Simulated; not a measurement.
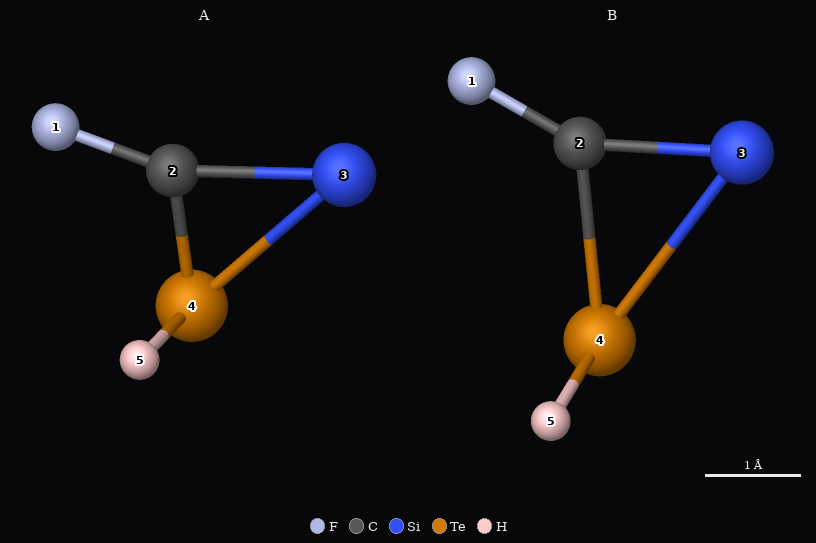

Two geometries of CHFSiTe, drawn at one scale. One is the start of a relaxation, the other its converged end. A ball-and-stick model, seen face on.

Computed with an electronic-structure code, RKS PBE-D4/def2-SVP. (force threshold 0.03 eV/Å; at most 250 steps)

### Which one is relaxed?

Structure B is the relaxed one. After 7 accepted moves (8 points after the start) the energy has fallen by 121.2 kcal/mol. The largest force component goes from 17 to 0.025 eV/Å. The line search rejected the trial step at point 6 of the run, counted from 0. H5 moves most after the best rigid fit: 0.64 Å. By element the largest moves are H 0.64 Å, F 0.49 Å, Te 0.37 Å, C 0.28 Å, Si 0.26 Å. Near-neighbour distances that change, for instance: F1–Te4 2.473 → 3.111 Å, C2–Te4 1.640 → 2.200 Å, Si3–Te4 2.445 → 2.725 Å, C2–Si3 1.858 → 1.756 Å. Bond angles that change, for instance: C2–Te4–H5 80.4° → 100.1°, Si3–Te4–H5 88.2° → 100.8°, C2–Si3–Te4 42.1° → 53.7°. Cost: 14 s on 2 threads of Arm Neoverse V1, on a shared host.
